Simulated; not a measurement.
# Electroresistance of Zr/AlN/NbC, part 6 of 8

Both polarities of the barrier in Zr/AlN/NbC, relaxed and compared. The lower electrode is Zr hcp(0001), the upper one NbC rock salt(111); the barrier is AlN wurtzite(0001) (whole bilayers). In the first transport cell, after relaxation, the nearest pair of electrode and barrier is Zr–N at 2.50 Å, at a slant, at the lower face and C–N at 2.42 Å, along the normal, at the upper one. All share a net of side 3.13 Å, which strains the lower electrode by -3.1 %, the upper one by -1.6 % and the barrier by +0.0 %, against typed lattice constants near PBE's. The first steps treat the bulk electrodes alone.

PBE DFT, plane waves, PAW files (the session's first sound run).

So far. Step 5 (Transmission over a wide range of energy, polarity N …): At the Fermi level the transmission is 3.2e-4, as a zone mean for one spin on this coarse mesh. At the Fermi level the layers of this cell's barrier hold from 0.0038 to 0.100 states an eV and atom. In the worse lead the potential repeats within 61 meV, which the program flags as too much for a lead, so G carries that doubt. Step 6 (Conductance, polarity N face on the lower electrode …): G = 4.0e11 S/m² (1/G = 2.52 Ω µm²).

## 7. Relaxation, box 39.5 Å, polarity Al face on the lower electrode

This step: PBE DFT, plane waves, PAW files.

System of this step: Zr/AlN/NbC. The cell holds 16 atoms: 4 Zr, 4 Al, 4 N, 2 C and 2 Nb. Cell: a = 3.130 Å, b = 3.130 Å, c = 39.494 Å, α = 90.0°, β = 90.0°, γ = 120.0°. Vacuum lies along c.

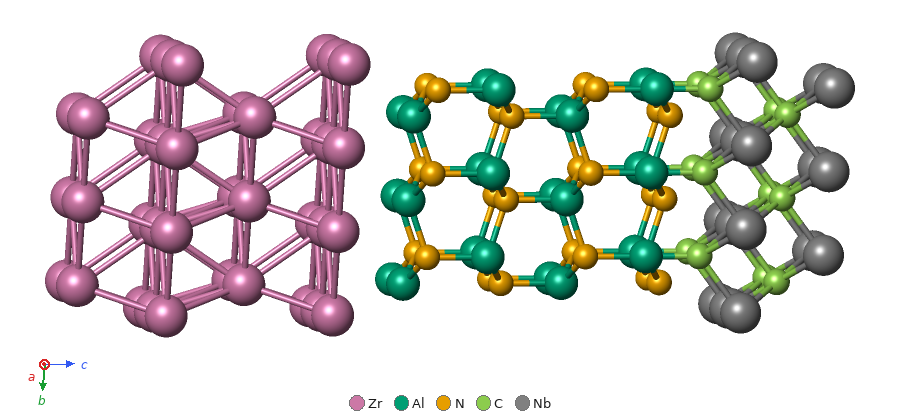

The cell of this step (zirconium pink, aluminium teal, nitrogen orange, carbon green, niobium grey). 2×3×1 cells are drawn. Some periodic images of atoms are drawn too.

The new interface needs a relaxation of its own, since bond lengths at the faces set the dipole and the overlap. A short slab in vacuum serves: only the barrier and the layers next to it are taken over, and later cells can add or drop layers in the barrier's middle. The dipole correction removes the field that unlike faces would set up across the vacuum.

The input, input.yaml:

```yaml
crystal:
  lattice:
    - [3.13, 0.0, 0.0]
    - [-1.565, 2.7106595138, 0.0]
    - [0.0, 0.0, 39.494273187]
  atoms:
    - { symbol: Zr, position: [0.33333333, 0.66666667, 0.2025610134] }
    - { symbol: Zr, position: [0.0, 0.0, 0.2694320167] }
    - { symbol: Zr, position: [0.33333333, 0.66666667, 0.33630302] }
    - { symbol: Zr, position: [0.0, 0.0, 0.4031740232] }
    - { symbol: Al, position: [0.33333333, 0.66666667, 0.4641238687] }
    - { symbol: "N", position: [0.66666667, 0.33333333, 0.4791224989] }
    - { symbol: Al, position: [0.66666667, 0.33333333, 0.5276773866] }
    - { symbol: "N", position: [0.33333333, 0.66666667, 0.5426760168] }
    - { symbol: Al, position: [0.33333333, 0.66666667, 0.5912309046] }
    - { symbol: "N", position: [0.66666667, 0.33333333, 0.6062295348] }
    - { symbol: Al, position: [0.66666667, 0.33333333, 0.6547844225] }
    - { symbol: "N", position: [0.33333333, 0.66666667, 0.6697830527] }
    - { symbol: C, position: [0.66666667, 0.33333333, 0.6976351921] }
    - { symbol: Nb, position: [0.0, 0.0, 0.7309031236] }
    - { symbol: C, position: [0.33333333, 0.66666667, 0.7641710551] }
    - { symbol: Nb, position: [0.66666667, 0.33333333, 0.7974389866] }
kpoints:
  mp_grid: { grid: [8, 8, 1] }
scf:
  occupations: { method: fermi_dirac, width: 0.1 }
  max_iter: 150
hamiltonian:
  xc: pbe
efield:
  axis: 3
  dipole_correction: true
relax:
  f_tol: 0.04
  max_steps: 90
output:
  forces: true
```

Launch:

```bash
> dft run input.yaml --threads 4 --pin off --max-ram 12288MiB --backend cpu --events-out ev --progress --plain --runs-dir out
```

Numbers of over 12 decimals in the logs are rounded to 6 here.

Output:

```text
[...]
Crystal: 16 atoms, lattice volume = 335.084 Å³
Basis set: ecut = 420 eV, 6467 PW (Γ), exchange–correlation on 48×48×540 points (8 copies of the dense FFT grid, shifted against one another)
Bands: 73, of which v1, the nominal top of the filled ones, is band 57 counted from 1 (56 counted from 0)
Symmetry: 6 space group operations
[...]
k-points: 10 of 64 (time reversal used)
[...]
SCF iter   1: F=—  HF=-30029.358814 eV  |F-HF|=—  |Δ(HF+E_count)|=         —  Δρ=1.87e-2  dr2=1.17e2  ethr=1.77e-3  p=-0.037 e·Å  D=-1.99e-2 V/Å  ΔV_dip=0.79 eV  dr2_dipole=1.19e2  V_vac-E_F(+/−)=4.97/4.18 eV  ⟨swp⟩=9.5  Hψ=3614  notcnv=0
[...]
SCF iter   8: F=-30028.953553 eV  HF=-30028.953568 eV  |F-HF|=1.52e-5  |Δ(HF+E_count)|=   5.39e-6  Δρ=4.48e-5  dr2=1.97e-5  ethr=3.51e-8  p=-0.013 e·Å  D=-7.10e-3 V/Å  ΔV_dip=0.28 eV  dr2_dipole=4.35e-8  V_vac-E_F(+/−)=4.50/4.22 eV  ⟨swp⟩=5.0  Hψ=2525  notcnv=0
[...]
SCF 1 converged in 8 iterations: F = -30028.953553 eV  dr2 = 1.97e-5
[...]
relax step   1: F+E_penalty+E_count = -30028.95355262 eV  Δ(F+E_penalty+E_count) = +0.000e0 eV  max|allowed force component| = 9.417e0 eV/Å  Δτ_max = 0.0000 Å  (8 SCF iters, dr2 threshold 4.00e-5 eV, accepted)
[...]
SCF iter   1: F=—  HF=-30031.057143 eV  |F-HF|=—  |Δ(HF+E_count)|=         —  Δρ=1.85e-2  dr2=3.37e1  ethr=3.10e-3  p=-0.013 e·Å  D=-7.10e-3 V/Å  ΔV_dip=0.28 eV  dr2_dipole=2.77e1  V_vac-E_F(+/−)=4.65/4.37 eV  ⟨swp⟩=5.7  Hψ=1993  notcnv=0
[...]
SCF iter   7: F=-30030.577932 eV  HF=-30030.577954 eV  |F-HF|=2.12e-5  |Δ(HF+E_count)|=   1.09e-5  Δρ=4.47e-5  dr2=1.98e-5  ethr=8.77e-8  p=-0.006 e·Å  D=-3.07e-3 V/Å  ΔV_dip=0.12 eV  dr2_dipole=5.51e-6  V_vac-E_F(+/−)=4.36/4.24 eV  ⟨swp⟩=3.9  Hψ=2728  notcnv=0
[...]
SCF 2 converged in 7 iterations: F = -30030.577932 eV  dr2 = 1.98e-5
relax step   2: F+E_penalty+E_count = -30030.57793243 eV  Δ(F+E_penalty+E_count) = -1.624e0 eV  max|allowed force component| = 6.734e0 eV/Å  Δτ_max = 0.1949 Å  (7 SCF iters, dr2 threshold 1.00e-4 eV, accepted)
SCF iter   1: F=—  HF=-30032.266251 eV  |F-HF|=—  |Δ(HF+E_count)|=         —  Δρ=1.73e-2  dr2=2.21e1  ethr=3.10e-3  p=-0.006 e·Å  D=-3.07e-3 V/Å  ΔV_dip=0.12 eV  dr2_dipole=1.67e1  V_vac-E_F(+/−)=4.49/4.36 eV  ⟨swp⟩=3.9  Hψ=1738  notcnv=0  defer=2
[...]
SCF iter   7: F=-30031.894022 eV  HF=-30031.894030 eV  |F-HF|=7.89e-6  |Δ(HF+E_count)|=   4.07e-8  Δρ=2.76e-5  dr2=7.08e-6  ethr=8.77e-8  p=-0.005 e·Å  D=-2.84e-3 V/Å  ΔV_dip=0.11 eV  dr2_dipole=2.91e-6  V_vac-E_F(+/−)=4.36/4.25 eV  ⟨swp⟩=3.1  Hψ=2645  notcnv=0
[...]
SCF 3 converged in 7 iterations: F = -30031.894022 eV  dr2 = 7.08e-6
relax step   3: F+E_penalty+E_count = -30031.89402174 eV  Δ(F+E_penalty+E_count) = -1.316e0 eV  max|allowed force component| = 3.391e0 eV/Å  Δτ_max = 0.1953 Å  (7 SCF iters, dr2 threshold 1.00e-4 eV, accepted)
[...]
relax step   4: F+E_penalty+E_count = -30032.68456837 eV  Δ(F+E_penalty+E_count) = -7.905e-1 eV  max|allowed force component| = 1.066e0 eV/Å  Δτ_max = 0.1977 Å  (7 SCF iters, dr2 threshold 1.00e-4 eV, accepted)
[...]
relax step   5: F+E_penalty+E_count = -30032.86375128 eV  Δ(F+E_penalty+E_count) = -1.792e-1 eV  max|allowed force component| = 4.524e-1 eV/Å  Δτ_max = 0.2000 Å  (7 SCF iters, dr2 threshold 1.00e-4 eV, accepted)
[...]
relax step   6: F+E_penalty+E_count = -30032.91547813 eV  Δ(F+E_penalty+E_count) = -5.173e-2 eV  max|allowed force component| = 3.100e-1 eV/Å  Δτ_max = 0.1598 Å  (7 SCF iters, dr2 threshold 2.02e-5 eV, accepted)
[...]
relax step   7: F+E_penalty+E_count = -30032.93155961 eV  Δ(F+E_penalty+E_count) = -1.608e-2 eV  max|allowed force component| = 1.327e-1 eV/Å  Δτ_max = 0.0754 Å  (6 SCF iters, dr2 threshold 1.73e-5 eV, accepted)
[...]
relax step   8: F+E_penalty+E_count = -30032.93824091 eV  Δ(F+E_penalty+E_count) = -6.681e-3 eV  max|allowed force component| = 8.761e-2 eV/Å  Δτ_max = 0.0791 Å  (9 SCF iters, dr2 threshold 3.22e-6 eV, accepted)
[...]
relax step   9: F+E_penalty+E_count = -30032.93900849 eV  Δ(F+E_penalty+E_count) = -7.676e-4 eV  max|allowed force component| = 5.025e-2 eV/Å  Δτ_max = 0.0097 Å  (8 SCF iters, accepted)
SCF iter   1: F=—  HF=-30032.940100 eV  |F-HF|=—  |Δ(HF+E_count)|=         —  Δρ=7.86e-4  dr2=9.55e-3  ethr=1.33e-4  p=-0.010 e·Å  D=-5.60e-3 V/Å  ΔV_dip=0.22 eV  dr2_dipole=2.22e-4  V_vac-E_F(+/−)=4.46/4.24 eV  ⟨swp⟩=2.0  Hψ=1119  notcnv=0  defer=7
[...]
SCF iter   7: F=-30032.939344 eV  HF=-30032.939344 eV  |F-HF|=1.77e-8  |Δ(HF+E_count)|=   3.37e-8  Δρ=1.57e-6  dr2=1.95e-8  ethr=8.77e-11  p=-0.010 e·Å  D=-5.61e-3 V/Å  ΔV_dip=0.22 eV  dr2_dipole=8.10e-10  V_vac-E_F(+/−)=4.46/4.24 eV  ⟨swp⟩=4.7  Hψ=2398  notcnv=0
[...]
SCF 10 converged in 7 iterations: F = -30032.939344 eV  dr2 = 1.95e-8
relax step  10: F+E_penalty+E_count = -30032.93934359 eV  Δ(F+E_penalty+E_count) = -3.351e-4 eV  max|allowed force component| = 3.584e-2 eV/Å  Δτ_max = 0.0088 Å  (7 SCF iters, accepted)
SCF converged after 7 iterations
Free energy (F): -30032.939344 eV
[...]
Internal energy: -30032.605973 eV  (E = F + TS)
E sigma→0 (E₀):  -30032.772659 eV
Entropy (-TS):   -0.333370 eV (-20.836 meV/atom)
Fermi energy:    6.826954 eV
Dipole field:    D = -0.005578 V/Å  (p = -0.010329 e·Å, saw-weighted, corrected)
Work function:   Φ+ = 4.4558 eV   Φ− = 4.2360 eV
[...]
--- Forces (eV/Å), atoms counted from 1 ---
  atom   1  Zr    -0.00000000     0.00000000     0.00005236
  atom   2  Zr     0.00000000    -0.00000000     0.00039598
  atom   3  Zr     0.00000000     0.00000000    -0.00060574
  atom   4  Zr     0.00000000     0.00000000    -0.00031995
  atom   5  Al     0.00000000    -0.00000000    -0.03051222
  atom   6  N     -0.00000000    -0.00000000     0.03584353
  atom   7  Al     0.00000000     0.00000000     0.01210157
  atom   8  N      0.00000000     0.00000000    -0.00980928
  atom   9  Al    -0.00000000    -0.00000000    -0.00625785
  atom  10  N      0.00000000    -0.00000000    -0.01201230
  atom  11  Al     0.00000000     0.00000000     0.00896014
  atom  12  N      0.00000000     0.00000000    -0.00222394
  atom  13  C      0.00000000     0.00000000     0.01056579
  atom  14  Nb    -0.00000000     0.00000000     0.00323711
  atom  15  C      0.00000000    -0.00000000    -0.00494613
  atom  16  Nb     0.00000000     0.00000000    -0.00439914
  max |Σ_I F_I| component: 6.99e-5 eV/Å
--- Relaxed structure (10 steps of the walk, 10 accepted, 0 SCFs on fresh bases) ---
  F+E_penalty+E_count = -30032.93934359 eV   max|allowed force component| = 3.584e-2 eV/Å
  atoms:
    - { symbol: Zr, position: [0.333333, 0.666667, 0.193896] }
[...]
- { symbol: Zr, position: [0.333333, 0.666667, 0.326685] }
[...]
- { symbol: Al, position: [0.333333, 0.666667, 0.462920] }
    - { symbol: N, position: [0.666667, 0.333333, 0.477217] }
    - { symbol: Al, position: [0.666667, 0.333333, 0.527216] }
    - { symbol: N, position: [0.333333, 0.666667, 0.539978] }
    - { symbol: Al, position: [0.333333, 0.666667, 0.590165] }
    - { symbol: N, position: [0.666667, 0.333333, 0.601386] }
    - { symbol: Al, position: [0.666667, 0.333333, 0.653128] }
    - { symbol: N, position: [0.333333, 0.666667, 0.658242] }
    - { symbol: C, position: [0.666667, 0.333333, 0.718438] }
[...]
- { symbol: C, position: [0.333333, 0.666667, 0.783169] }
    - { symbol: Nb, position: [0.666667, 0.333333, 0.809945] }
```

Elapsed: 58 s, on 4 threads of Arm Neoverse V1, shared host; peak memory 0.93 GiB.

Step by step:

| step | energy less that of the first step (eV) | largest force component (eV/Å) |
| --- | --- | --- |
| 1 | 0.0000 | 9.4172 |
| 2 | -1.6244 | 6.7339 |
| 3 | -2.9405 | 3.3908 |
| 4 | -3.7310 | 1.0661 |
| 5 | -3.9102 | 0.4524 |
| 6 | -3.9619 | 0.3100 |
| 7 | -3.9780 | 0.1327 |
| 8 | -3.9847 | 0.0876 |
| 9 | -3.9855 | 0.0502 |
| 10 | -3.9858 | 0.0358 |

The run keeps the 6 symmetry operations that it works with, so distortions that break them were not tested.

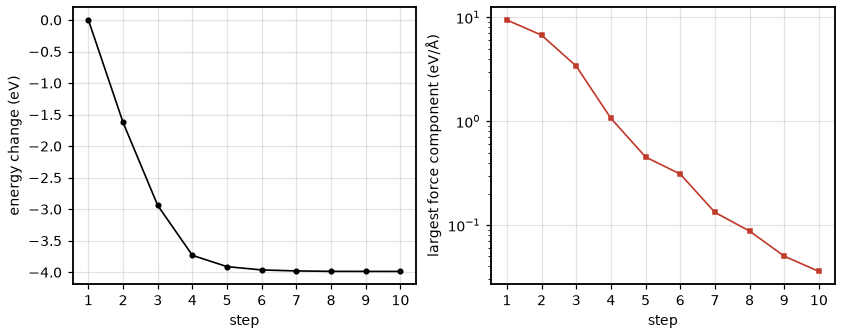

Energy and largest force along the relaxation.

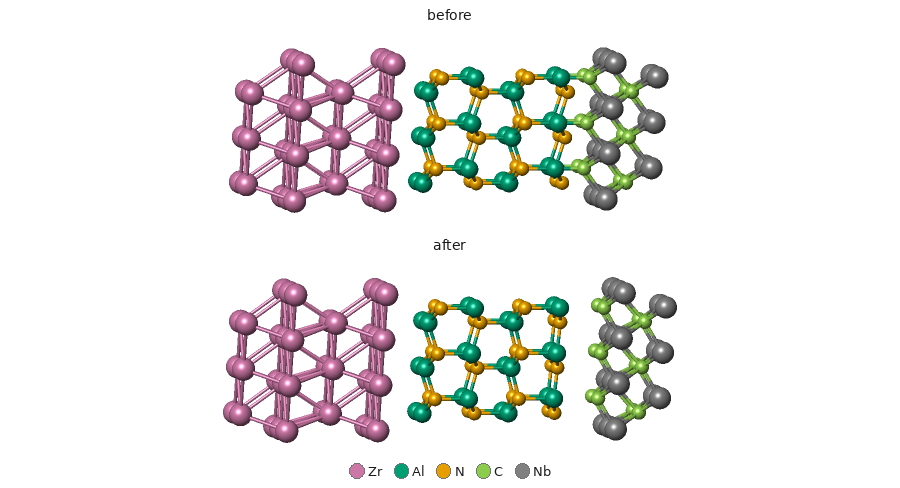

The structure before and after the relaxation, drawn at the same scale.

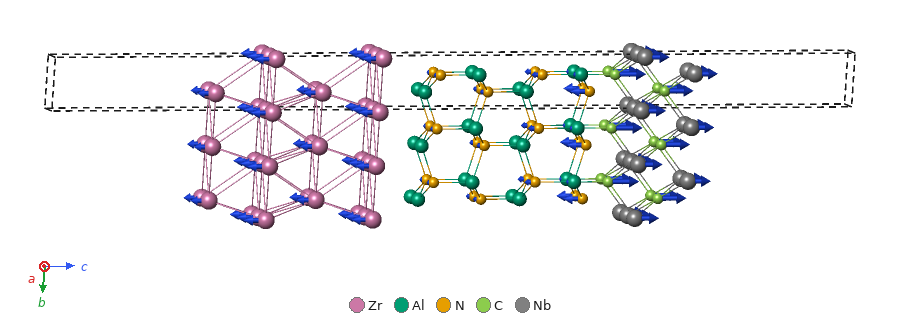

Displacements in the relaxation, exaggerated; the longest in the cell stands for 0.82 Å. 2×3×1 cells are drawn. Some periodic images of atoms are drawn too.

The atoms that moved most (Å):

```
atom     dx     dy      dz  length
 C13  0.000  0.000   0.822   0.822
 C15  0.000  0.000   0.750   0.750
Nb14  0.000  0.000   0.540   0.540
Nb16  0.000  0.000   0.494   0.494
 Zr2  0.000  0.000  -0.459   0.459
 N12  0.000  0.000  -0.456   0.456
 Zr4  0.000  0.000  -0.423   0.423
 Zr3  0.000  0.000  -0.380   0.380
```

Numbers from this step:

| Property | Result |
| --- | --- |
| free energy | -30032.9393 eV |
| Fermi energy | 6.827 eV |

The largest force component on a free atom ends at 0.036 eV/Å. At one or more of this run's solves the program warned of density in the dipole ramp over its bound, where dipole, forces and levels can be off.

(Continued in part 7 of 8.)

[Logs are printed without paths, hosts, clocks, repeated set-up lines and the standing remarks that a program may print on its own settings, such as how far it seeks lower states.]

[Hosts, paths, dates, database ids (printed as entryN), source tags and the programs' standing remarks are cut or masked in the printed files.]
